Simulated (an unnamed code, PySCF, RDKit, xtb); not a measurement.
# CH7ISi2: from the formula to a structure

Task: start from the formula CH7ISi2, draw up candidate structures, narrow them down in stages, and characterise the one that lies lowest at 298.15 K.

The funnel: GFN2-xTB relaxations, single points with a density functional, relaxations at r2SCAN-D4/def2-SVP, harmonic vibrations, and a last energy at a higher level. All values are calculated.

6 further runs of the same task are left out: 6 set aside as unsound or not needed.

### Step 1. Drawing up candidates

All bonding patterns within simple valence rules are listed by program: one Lewis structure each, at most two rings and one unusual centre or charged pair. O–O, O–halogen and N–halogen bonds and N–N–N chains are not drawn. That gives 5 candidates.

```csv
label,SMILES,spin
c107,C[SiH2][SiH2]I,singlet
c221,[SiH3]C[SiH2]I,singlet
c354,C[Si@H]([SiH3])I,singlet
c420,[SiH3]C([SiH3])I,singlet
c887,[SiH3][SiH2]CI,singlet
```

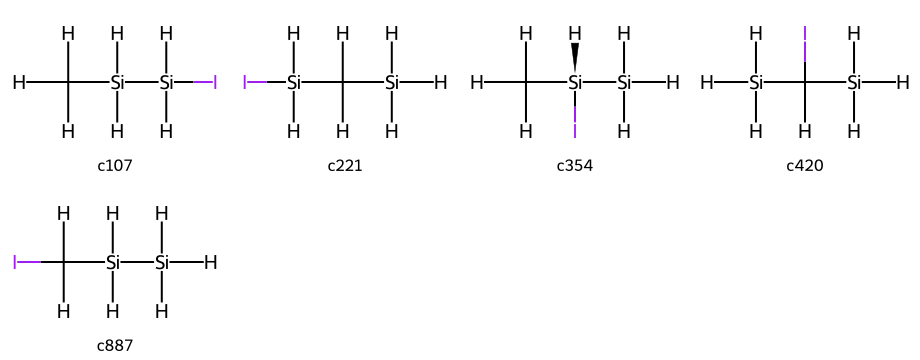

Structural formulas of the candidates.

Candidates are built by distance geometry, with a force field where one applies, in up to four conformers (letters a to d). 16 starts with atoms placed at random are added, to find patterns that the rules miss.

### Step 2. Cheap relaxation of all starts

All 24 starts are relaxed the same way. One of them, c033 (atoms placed at random), in full:

Input file start.xyz:

```xyz
11
c033
C     -0.324740    -1.897840     1.357270
I     -1.994910    -0.221510     0.042600
Si     0.557630     1.178830     1.179250
Si     0.355770    -0.045470    -0.308480
H      1.577980    -1.467320    -1.074580
H     -1.128640     1.852890     1.137840
H     -1.449830     0.305620     1.528970
H      0.974680    -0.760550     0.544090
H      0.325780    -1.281100    -1.086800
H     -2.108250     1.365290     0.009670
H     -1.304500     2.032030    -0.397300
```

Started as:

```
$ xtb start.xyz --gfn 2 --opt
```

Output, shortened:

```text
* xtb version 6.7.1
[...]
          :  # basis functions                  41          :
[...]
          :  # electrons                        26          :
[...]
          :  Hamiltonian                  GFN2-xTB          :
[...]
          :  net charge                          0          :
          :  unpaired electrons                  0          :
[...]
   *** convergence criteria satisfied after 26 iterations ***
[...]
   *** GEOMETRY OPTIMIZATION CONVERGED AFTER 82 ITERATIONS ***
[...]
   *** convergence criteria satisfied after 3 iterations ***
[...]
         ::                     SUMMARY                     ::
         :::::::::::::::::::::::::::::::::::::::::::::::::::::
         :: total energy             -12.873684040465 Eh    ::
         :: gradient norm              0.000530886526 Eh/a0 ::
         :: HOMO-LUMO gap              2.060171478617 eV    ::
         ::.................................................::
         :: SCC energy               -12.987441402164 Eh    ::
         :: -> isotropic ES            0.015460492234 Eh    ::
         :: -> anisotropic ES          0.003197983766 Eh    ::
         :: -> anisotropic XC         -0.010100609067 Eh    ::
         :: -> dispersion             -0.009225525023 Eh    ::
         :: repulsion energy           0.113757361699 Eh    ::
         :: add. restraining           0.000000000000 Eh    ::
         :: total charge              -0.000000000000 e     ::
         :::::::::::::::::::::::::::::::::::::::::::::::::::::
[...]
        13        2.0000           -0.3375204              -9.1844 (HOMO)
        14                         -0.2618105              -7.1242 (LUMO)
[...]
     #   Z          covCN         q      C6AA      α(0)
     1   6          3.673    -0.125    23.160     6.897
     2  53          1.556    -0.203   387.165    33.967
     3  14          2.254     0.314   186.571    29.355
     4  14          3.836     0.335   100.922    19.217
     5   1          0.914    -0.154     7.894     4.395
     6   1          0.908    -0.098     5.493     3.666
     7   1          0.933     0.003     3.010     2.713
     8   1          0.933     0.011     2.874     2.651
     9   1          0.914    -0.085     5.068     3.521
    10   1          0.805     0.006     3.006     2.723
    11   1          0.805    -0.004     3.187     2.804
[...]
     #   Z sym  total        # sym  WBO       # sym  WBO       # sym  WBO
 ---------------------------------------------------------------------------
     1   6      3.860 --     7      1.001     8      1.001     2      0.993
                             4      0.804
     2  53      1.147 --     1      0.993     3      0.117
     3  14      2.344 --     4      1.189     6      0.940     2      0.117
     4  14      3.791 --     3      1.189     9      0.884     5      0.884
                             1      0.804
     5   1      0.976 --     4      0.884
     6   1      0.990 --     3      0.940
     7   1      1.000 --     1      1.001
     8   1      1.000 --     1      1.001
     9   1      0.993 --     4      0.884
    10   1      1.000 --    11      0.993
    11   1      0.999 --    10      0.993
[...]
molecular dipole:
                 x           y           z       tot (Debye)
 q only:        1.009       1.053       0.119
   full:        1.158       0.089      -0.245       3.017
molecular quadrupole (traceless):
[...]
          | TOTAL ENERGY              -12.873684040465 Eh   |
          | GRADIENT NORM               0.000530886526 Eh/α |
          | HOMO-LUMO GAP               2.060171478617 eV   |
           -------------------------------------------------
[...]
```

### Step 3. The minima found

24 of the 24 relaxations converged; 1 ended on a minimum already found. 23 distinct structures remain, the lowest 22 here:

```csv
label,start,SMILES after,spin,energy (kcal/mol),note
c221b,drawn,[SiH3]C[SiH2]I,singlet,0.0,
c221a,drawn,[SiH3]C[SiH2]I,singlet,0.4,
c107b,drawn,C[SiH2][SiH2]I,singlet,6.2,
c107a,drawn,C[SiH2][SiH2]I,singlet,6.4,
c354a,drawn and random,C[Si@H]([SiH3])I,singlet,7.0,
c420a,drawn,[SiH3]C([SiH3])I,singlet,33.7,
c887b,drawn,[SiH3][SiH2]CI,singlet,40.1,
c887a,drawn,[SiH3][SiH2]CI,singlet,40.6,
c779,random,[CH3][SiH2][I].[SiH2] ‡,singlet,42.3,fell apart
c662,random,C.[SiH2]=[SiH]I,singlet,43.5,fell apart
c844,random,[H][H].[SiH3][CH2][Si][I] ‡,singlet,52.9,fell apart
c729,random,[IH].[SiH][CH2][SiH3] ‡,singlet,69.4,fell apart
c093,random,[CH3][Si][I][SiH2].[H][H] ‡,singlet,91.8,fell apart
c033,random,[H][H].[SiH][SiH2][CH2][I] ‡,singlet,92.8,fell apart
c884,random,[H][H].[SiH][CH]([SiH3])[I] ‡,singlet,96.0,fell apart
c588,random,[H][H].[I].[Si][CH2][SiH3] ‡,singlet,97.2,fell apart
c031,random,[H][H].[I].[SiH2][CH][SiH2] ‡,singlet,99.9,fell apart
c827,random,[SiH2][IH]1[CH2][SiH2]1 ‡,singlet,152.8,
c797,random,[IH3][Si]1[CH2][SiH2]1 ‡,singlet,162.6,
c258,random,[SiH][CH2][IH2][SiH2] ‡,singlet,168.2,
c695,random,[SiH2][CH][SiH][IH3] ‡,singlet,168.2,
c372,random,[CH][I][SiH2][SiH2].[H][H] ‡,singlet,182.3,fell apart
```

‡ marks the bonded skeleton alone, with all bonds drawn single: no Lewis structure was assigned that passes a check against the bond lengths.

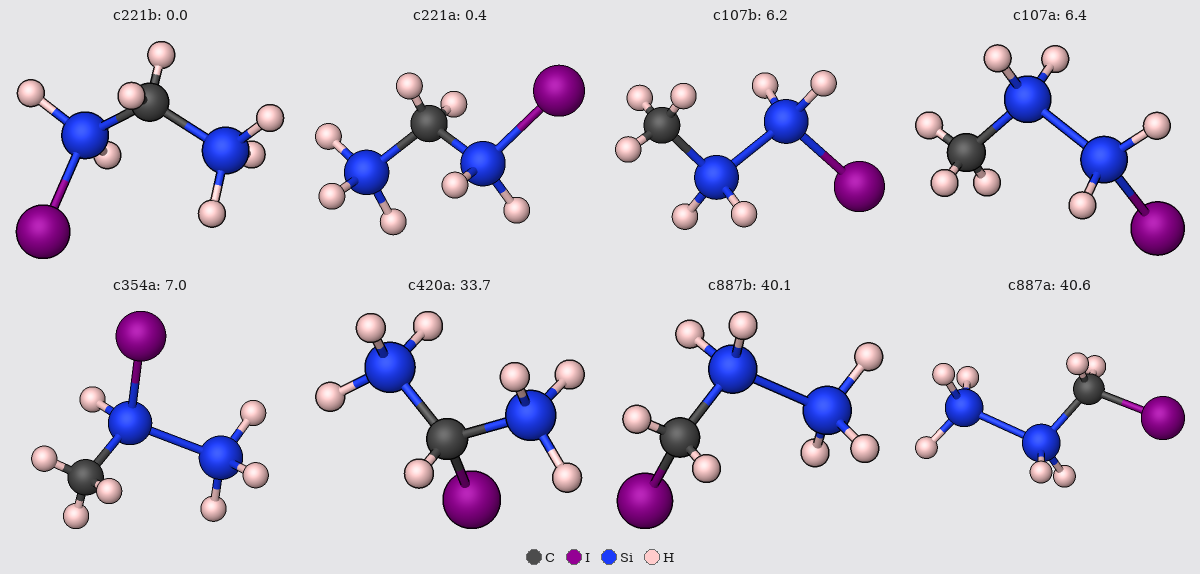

The 8 lowest minima that did not fall apart, with their GFN2-xTB energies in kcal/mol.

### Step 4. Screening with a density functional

A choice of the minima (the low ones first, few conformers of a pattern, up to a cap) and the lowest that fell apart get a single point at r2SCAN-D4/def2-SVP on the tight-binding geometry, and one at HF/STO-3G for comparison. The lowest singlets are also tried as triplets at the same geometry (label ending in t). The first, c221b:

Input file input.yaml:

```yaml
crystal:
  periodic: [false, false, false]
  atoms:
    - symbol: C
      position_ang: [0.335416, -1.201816, -0.695325]
    - symbol: I
      position_ang: [-2.458566, 0.443161, -2.151398]
    - symbol: Si
      position_ang: [-0.151592, -0.915104, 1.126939]
    - symbol: Si
      position_ang: [-1.084936, -1.592662, -1.875180]
    - symbol: H
      position_ang: [-0.782567, -2.141366, 1.623300]
    - symbol: H
      position_ang: [-1.085562, 0.204751, 1.219209]
    - symbol: H
      position_ang: [1.064383, -0.628607, 1.889383]
    - symbol: H
      position_ang: [0.869171, -0.323481, -1.061144]
    - symbol: H
      position_ang: [1.047797, -2.026753, -0.736820]
    - symbol: H
      position_ang: [-1.993708, -2.608610, -1.364164]
    - symbol: H
      position_ang: [-0.623643, -1.911932, -3.221430]
basis:
  gaussian:
    orbitals: def2-SVP
magnetization:
  spin_polarized: false
  initial_magnetization: 0
hamiltonian:
  xc: {name: r2SCAN}
  dispersion: d4
scf:
  lower_state_search: "off"
```

Started as:

```
$ dft run input.yaml --threads 2 --pin off --max-ram 4350MiB --events-out events.jsonl --progress --plain --runs-dir runs
```

Output, shortened:

```text
Warning: RAYON_NUM_THREADS=2 ignored (pool sized by the plan → 2); use --threads N
Functional definition: r2SCAN
  name "r2SCAN"
[...]
1272 factors; their error is unknown
[...]
mean field -25003.54025026 eV, -918.8631561886 hartree, gradient 5.3e-6 eV, S^2 0.000000; 0 other end points of the search recorded, 0 dependent functions left out
reference -25003.54026103 eV, -918.8631565845 hartree; 33, 33 occupied and 78, 78 virtual orbitals, 1272 factors
Total energy: -25003.61178739 eV, -918.8657851299 hartree
Checks for a lower state left out: stability, starts, cluster_reference, orbital_swaps, neighbouring_geometries, increment
```

Wall time 2.6 s (2 threads of Arm Neoverse V1, shared host).

Relative energies in kcal/mol, each column from its lowest structure that stays in one piece:

```csv
label,SMILES,spin,GFN2-xTB,HF/STO-3G,r2SCAN-D4/def2-SVP
c354a,C[Si@H]([SiH3])I,singlet,7.0,0.0,0.0
c221a,[SiH3]C[SiH2]I,singlet,0.4,4.3,1.2
c107a,C[SiH2][SiH2]I,singlet,6.4,0.5,1.3
c221b,[SiH3]C[SiH2]I,singlet,0.0,4.9,1.3
c107b,C[SiH2][SiH2]I,singlet,6.2,0.7,2.1
c779,[CH3][SiH2][I].[SiH2] ‡,singlet,42.3,84.8,64.8
c107at,C[SiH2][SiH2]I,triplet,–,–,106.8
c354at,C[Si@H]([SiH3])I,triplet,–,–,108.6
c221at,[SiH3]C[SiH2]I,triplet,–,–,122.3
```

‡ marks the bonded skeleton alone, with all bonds drawn single: no Lewis structure was assigned that passes a check against the bond lengths.

### Step 5. Third filter: density-functional geometries

5 candidates are relaxed at r2SCAN-D4/def2-SVP (chosen among the lowest in one piece). The first, c354a:

Input file input.yaml:

```yaml
crystal:
  periodic: [false, false, false]
  atoms:
    - {symbol: C, position_ang: [1.147399, -0.335922, 1.410469]}
    - {symbol: I, position_ang: [2.338181, 2.469896, -0.313781]}
    - {symbol: Si, position_ang: [0.526436, 0.775886, 0.003234]}
    - {symbol: Si, position_ang: [0.121337, -0.356072, -1.977563]}
    - {symbol: H, position_ang: [0.400351, -1.080072, 1.672673]}
    - {symbol: H, position_ang: [2.053353, -0.864915, 1.124335]}
    - {symbol: H, position_ang: [1.372343, 0.236744, 2.306459]}
    - {symbol: H, position_ang: [-0.561136, 1.609281, 0.523452]}
    - {symbol: H, position_ang: [-0.936459, -1.346961, -1.766327]}
    - {symbol: H, position_ang: [1.320328, -1.053849, -2.444338]}
    - {symbol: H, position_ang: [-0.312540, 0.570396, -3.022611]}
basis:
  gaussian:
    orbitals: def2-SVP
hamiltonian:
  xc: {name: r2SCAN}
  dispersion: d4
scf:
  lower_state_search: "off"
relax:
  f_tol: 0.003
```

Started as:

```
$ dft run input.yaml --threads 2 --pin off --max-ram 4350MiB --events-out events.jsonl --progress --plain --runs-dir runs
```

Output, shortened:

```text
Warning: RAYON_NUM_THREADS=2 ignored (pool sized by the plan → 2); use --threads N
[...]
[... 2 set-up lines as earlier in the session ...]
[...]
1272 factors; their error is unknown
[...]
mean field -25003.59966044 eV, -918.8653394725 hartree, gradient 5.6e-6 eV, S^2 0.000000; 0 other end points of the search recorded, 0 dependent functions left out
[...]
reference -25003.59967139 eV, -918.8653398750 hartree; 33, 33 occupied and 78, 78 virtual orbitals, 1272 factors
relax step   1: F+E_penalty+E_count = -25003.66958959 eV  Δ(F+E_penalty+E_count) = +0.000e0 eV  max|allowed force component| = 9.724e-1 eV/Å  Δτ_max = 0.0000 Å  (16 SCF iters, accepted)
[...]
relax step   7: F+E_penalty+E_count = -25003.77564064 eV  Δ(F+E_penalty+E_count) = -1.062e-4 eV  max|allowed force component| = 2.797e-3 eV/Å  Δτ_max = 0.0078 Å  (12 SCF iters, accepted)
[...]
Atom 2 at     0.557855     0.792658     0.054498 Å, force    -0.002106     0.000985    -0.000332 eV/Å
Atom 3 at     0.128725    -0.335661    -1.956034 Å, force    -0.000114    -0.000070    -0.001489 eV/Å
Atom 4 at     0.360862    -1.077033     1.669214 Å, force    -0.000437     0.000814    -0.000021 eV/Å
Atom 5 at     2.049917    -0.901383     1.109391 Å, force    -0.000354    -0.000176     0.000381 eV/Å
Atom 6 at     1.393050     0.223634     2.330960 Å, force    -0.000446     0.000360    -0.000052 eV/Å
Atom 7 at    -0.633114     1.576078     0.503415 Å, force    -0.000139    -0.000237     0.000018 eV/Å
Atom 8 at    -0.946516    -1.360059    -1.762431 Å, force     0.000310     0.000224     0.000405 eV/Å
Atom 9 at     1.377778    -1.027531    -2.397511 Å, force     0.000018    -0.000078     0.000093 eV/Å
Atom 10 at    -0.302929     0.631743    -3.008038 Å, force     0.000089     0.000067     0.000284 eV/Å
Dipole moment:    -0.173185    -0.326865     0.189768 e Å
Checks for a lower state left out: stability, starts, cluster_reference, orbital_swaps, neighbouring_geometries, increment
```

Wall time 24 s (2 threads of Arm Neoverse V1, shared host).

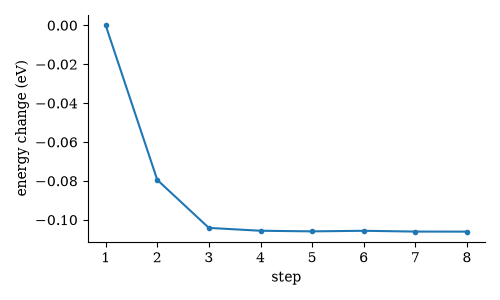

Energy along the run, all evaluated steps.

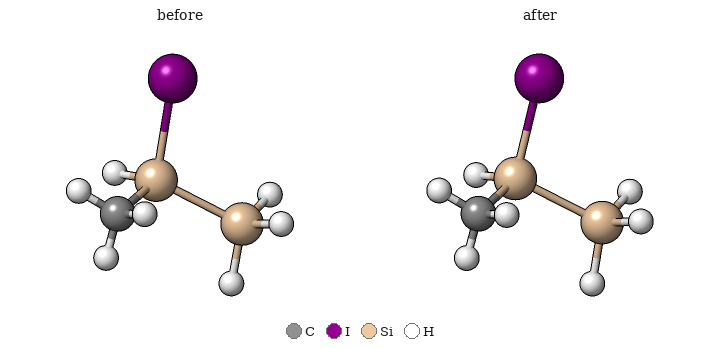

Before and after, at one scale.

After the run. Bond lengths: C1–Si3 1.877 Å, I2–Si3 2.480 Å, Si3–Si4 2.345 Å, C1–H5 1.103 Å, C1–H6 1.101 Å, C1–H7 1.101 Å, Si3–H8 1.495 Å, Si4–H9 1.498 Å, Si4–H10 1.495 Å, Si4–H11 1.493 Å. Some angles: C1–Si3–I2 109.1°, C1–Si3–Si4 112.9°, I2–Si3–Si4 106.2°, C1–Si3–H8 110.6°, I2–Si3–H8 106.3°, Si4–Si3–H8 111.3°, Si3–C1–H5 109.8°, Si3–C1–H6 110.9°, Si3–C1–H7 110.8°, Si3–Si4–H9 110.5°.

### Step 6. The relaxed candidates

```csv
label,spin,r2SCAN-D4/def2-SVP (kcal/mol),"r2SCAN-D4/def2-SVP, relaxed (kcal/mol)",time
c354a,singlet,0.0,0.0,24 s
c107a,singlet,1.3,1.3,36 s
c221a,singlet,1.2,1.8,18 s
c221b,singlet,1.3,2.0,52 s
c107b,singlet,2.1,2.0,24 s
```

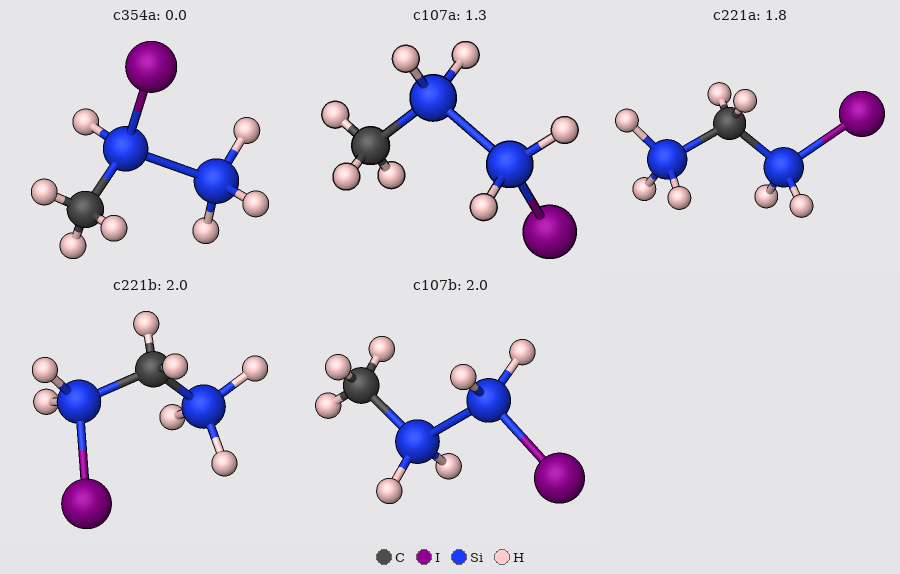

The relaxed structures, with energies at r2SCAN-D4/def2-SVP in kcal/mol.

### Step 7. Harmonic analysis of the finalists

The lowest few in one piece go on as finalists (c107b drops out). Harmonic vibrations at r2SCAN-D4/def2-SVP test each finalist and give the zero-point energy and the thermal terms. The first, c354a:

Input file input.yaml:

```yaml
basis:
  gaussian:
    orbitals: def2-SVP
crystal:
  periodic: [false, false, false]
  atoms:
    - symbol: C
      position_ang: [1.150942, -0.348226, 1.421678]
    - symbol: I
      position_ang: [2.333023, 2.450193, -0.449140]
    - symbol: Si
      position_ang: [0.557855, 0.792658, 0.054498]
    - symbol: Si
      position_ang: [0.128725, -0.335661, -1.956034]
    - symbol: H
      position_ang: [0.360862, -1.077033, 1.669214]
    - symbol: H
      position_ang: [2.049917, -0.901383, 1.109391]
    - symbol: H
      position_ang: [1.393050, 0.223634, 2.330960]
    - symbol: H
      position_ang: [-0.633114, 1.576078, 0.503415]
    - symbol: H
      position_ang: [-0.946516, -1.360059, -1.762431]
    - symbol: H
      position_ang: [1.377778, -1.027531, -2.397511]
    - symbol: H
      position_ang: [-0.302929, 0.631743, -3.008038]
hamiltonian:
  xc: r2scan
  dispersion: d4
scf:
  lower_state_search: "off"
phonons: {}
```

Started as:

```
$ dft run input.yaml --threads 2 --pin off --max-ram 4350MiB --events-out events.jsonl --progress --plain --runs-dir runs
```

Output, shortened:

```text
Warning: RAYON_NUM_THREADS=2 ignored (pool sized by the plan → 2); use --threads N
[... 2 set-up lines as earlier in the session ...]
[...]
1272 factors; their error is unknown
[...]
mean field -25003.70543930 eV, -918.8692267740 hartree, gradient 7.3e-6 eV, S^2 0.000000; 0 other end points of the search recorded, 0 dependent functions left out
[...]
reference -25003.70545029 eV, -918.8692271778 hartree; 33, 33 occupied and 78, 78 virtual orbitals, 1272 factors
[...]
1272 factors; their error is unknown
mean field -25003.70529090 eV, -918.8692213205 hartree, gradient 2.0e-6 eV, S^2 0.000000; 0 other end points of the search recorded, 0 dependent functions left out
[...]
reference -25003.70530189 eV, -918.8692217244 hartree; 33, 33 occupied and 78, 78 virtual orbitals, 1272 factors
[...]
1272 factors; their error is unknown
[...]
Atom 4 at     0.360862    -1.077033     1.669214 Å, force    -0.000450     0.000829    -0.000019 eV/Å
Atom 5 at     2.049917    -0.901383     1.109391 Å, force    -0.000361    -0.000175     0.000373 eV/Å
Atom 6 at     1.393050     0.223634     2.330960 Å, force    -0.000436     0.000383    -0.000045 eV/Å
Atom 7 at    -0.633114     1.576078     0.503415 Å, force    -0.000127    -0.000226    -0.000001 eV/Å
Atom 8 at    -0.946516    -1.360059    -1.762431 Å, force     0.000295     0.000183     0.000427 eV/Å
Atom 9 at     1.377778    -1.027531    -2.397511 Å, force     0.000008    -0.000088     0.000099 eV/Å
Atom 10 at    -0.302929     0.631743    -3.008038 Å, force     0.000059     0.000082     0.000199 eV/Å
Dipole moment:    -0.173188    -0.326865     0.189765 e Å
Vibrations: 88.44 115.80 145.30 164.91 177.38 319.65 430.51 482.13 505.12 647.44 705.08 715.87 793.21 854.10 891.77 929.60 930.66 1249.65 1419.28 1427.34 2199.73 2210.27 2220.78 2232.81 3034.08 3141.01 3155.91 cm⁻¹, zero-point energy 1.933400 eV
Checks for a lower state left out: stability, starts, cluster_reference, orbital_swaps, neighbouring_geometries, increment
```

Run time: 3 min. Hardware: 2 threads of Arm Neoverse V1, shared host.

### Step 8. Zero-point energy and free-energy terms

At 298.15 K and 1 atm, ideal gas, rigid rotor and harmonic oscillator:

```csv
label,SMILES,spin,point group,lowest mode (cm⁻¹),zero-point (kcal/mol),G − E (kcal/mol)
c354a,C[Si@H]([SiH3])I,singlet,C1,88,44.6,22.7
c107a,C[SiH2][SiH2]I,singlet,C1,52,44.8,22.8
c221a,[SiH3]C[SiH2]I,singlet,Cs,44,43.7,22.3
c221b,[SiH3]C[SiH2]I,singlet,C1,40,43.8,21.9
```

Chiral structures get −RT ln 2 for their mirror image.

### Step 9. The final energy

Each finalist gets a single point at CCSD(T)/def2-SVP + MP2/def2-TZVPP - MP2/def2-SVP.

c354a, CCSD(T)/def2-SVP:

input.yaml, as its differences from that of step 7:

```diff
@@ -1,4 +1 @@
-basis:
-  gaussian:
-    orbitals: def2-SVP
 crystal:
@@ -28,7 +25,7 @@
       position_ang: [-0.302929, 0.631743, -3.008038]
-hamiltonian:
-  xc: r2scan
-  dispersion: d4
-scf:
-  lower_state_search: "off"
-phonons: {}
+basis:
+  gaussian:
+    orbitals: def2-SVP
+correlation:
+  method: ccsd_t
+  frozen_orbitals: {H: 0, I: 4, Si: 5, C: 1}
```

Started as:

```
$ dft run input.yaml --threads 2 --pin off --max-ram 4350MiB --events-out events.jsonl --progress --plain --runs-dir runs
```

Output, shortened:

```text
Warning: RAYON_NUM_THREADS=2 ignored (pool sized by the plan → 2); use --threads N
Functional definition: HF
  name "HF"
[...]
1178 factors; integrals over basis functions are off by at most 1.2e-3 eV
[...]
mean field -24933.69339814 eV, -916.2963317173 hartree, gradient 1.3e-6 eV, S^2 0.000000; 0 other end points of the search recorded, 0 dependent functions left out
15 core orbitals not correlated: weight in the atoms' cores, before any rotation towards them, 1.000 or more for the frozen orbitals, at most 0.000 for the correlated occupied ones
reference -24933.69339814 eV, -916.2963317173 hartree; 18, 18 occupied and 78, 78 virtual orbitals, 1178 factors
second order -12.68190994 eV of doubles, -0.00000000 eV of singles
cycle   1  -13.84899252 eV  change    -1.2e0 eV  update   8.8e-2
[...]
cycle   8  -14.33588503 eV  change   -1.0e-5 eV  update   2.1e-5
perturbative correction -0.39107149 eV, -0.0143716121 hartree
Total energy: -24948.42035466 eV, -916.8375373871 hartree
```

It took 14 s on 2 threads of Arm Neoverse V1, shared host.

(Part 1 of 2 ends here.)
